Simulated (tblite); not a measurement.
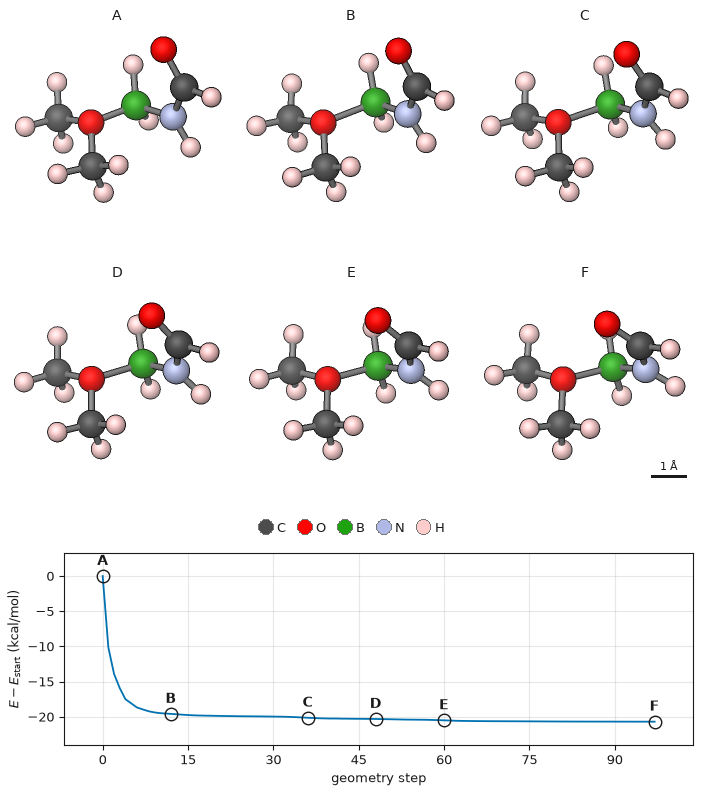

Frames of a relaxation of C3H10BNO2, marked on the history of the run. Style: ball-and-stick. Shown at a tilt.

Level of theory: GFN2-xTB geometry optimisation, gas phase in tblite. 

What happens along the run?

After 97 geometry steps the energy has fallen by 20.7 kcal/mol. The largest move after the best rigid fit is that of an O atom, 0.89 Å. By element the largest moves are O 0.89 Å, H 0.72 Å, B 0.37 Å, C 0.35 Å, N 0.20 Å. Near-neighbour distances that change, for instance: B–O 1.467 → 1.642 Å, C–N 1.421 → 1.339 Å, C–O 1.275 → 1.210 Å, C–H 1.128 → 1.093 Å. Among the angles between lasting bonds that change: O–B–N 112.4° → 104.3°, H–B–H 108.2° → 115.9°, N–C–H 119.7° → 112.9°. Among other motions, groups turn about B–N by about 40°, B–O by about 20°. From step 0 to 12: the B atom moves most (0.20 Å), energy −19.6 kcal/mol. From step 12 to 36: an O atom moves most (0.21 Å), energy −0.55 kcal/mol. From step 36 to 48: an O atom moves most (0.24 Å), energy −0.18 kcal/mol. From step 48 to 60: an O atom moves most (0.27 Å), energy −0.19 kcal/mol. From step 60 to 97: an O atom moves most (0.17 Å), energy −0.19 kcal/mol.

Run time: the GFN2-xTB geometry optimisation behind this (17 atoms in its input) took 0.41 s on one thread of Arm Neoverse V2, with a peak memory of 0.18 GiB. The host was shared with other jobs, which can slow a run.
